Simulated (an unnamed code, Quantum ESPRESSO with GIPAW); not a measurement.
# From a model of Na₃Li₃AlP₄O₁₀F₉ glass to its ¹⁷O spectrum

The model of fluorophosphate glass has 30 atoms (Na₃Li₃AlP₄O₁₀F₉). It was melted and quenched by classical molecular dynamics and then relaxed with PBE. GIPAW shieldings (PBE, Quantum ESPRESSO) of its 10 O atoms became shifts by a line fitted to 7 measured values of crystals (zero: liquid water), with a scatter of 5.0 ppm, and field gradients by the unnamed code gave the quadrupolar shapes. The spectrum is drawn for fast spinning at 14.1 T, each atom's line broadened by 8 ppm. The legend counts the atoms of each kind.

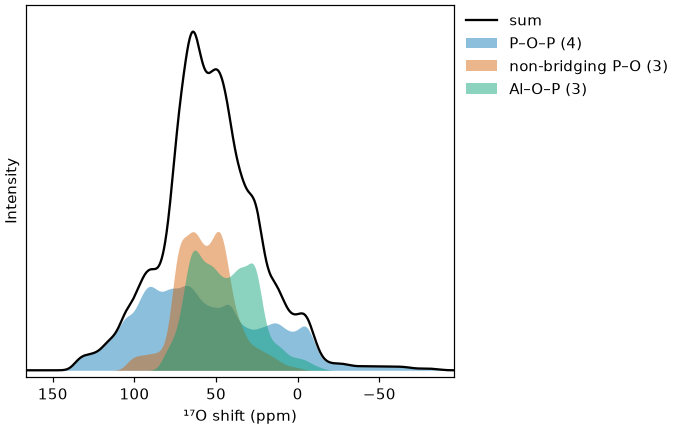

On average the isotropic shift is 127.8 ppm for P–O–P, 90.0 ppm for non-bridging P–O and 81.9 ppm for Al–O–P. No two atoms of a glass have quite the same surroundings, which spreads their shifts into a band. Its humps here come from there being just 10 atoms. At 14.1 T the second-order quadrupolar effect moves the lines to the right of these isotropic shifts, by 49 ppm on average, and gives them a tail; both fall with the square of the field. Computed so, ¹⁷O couplings come out about 10 to 20 % above those measured in silica. With so few atoms and so fast a quench the model tells how the surroundings show in the spectrum, not how common each is in a real glass.

Measured cost of this study's runs, whether or not they are used above (PBE, Na3Li3AlP4O10F9, 30 atoms, k-mesh 2×2×2), on shared hosts:

| program | run | cutoff | hardware | wall time |
| --- | --- | --- | --- | --- |
| unnamed code | cell relaxation | 420 eV | 4 threads of Arm Neoverse V1 | 9.5 min |
| unnamed code | SCF and fields at the nuclei | 420 eV | 4 threads of Arm Neoverse V1 | 15 s |

Each time is that of one step. Some steps read the files of earlier runs, which need not all be listed here.

[This study's Quantum ESPRESSO runs used a patched development version (8.0dev).]
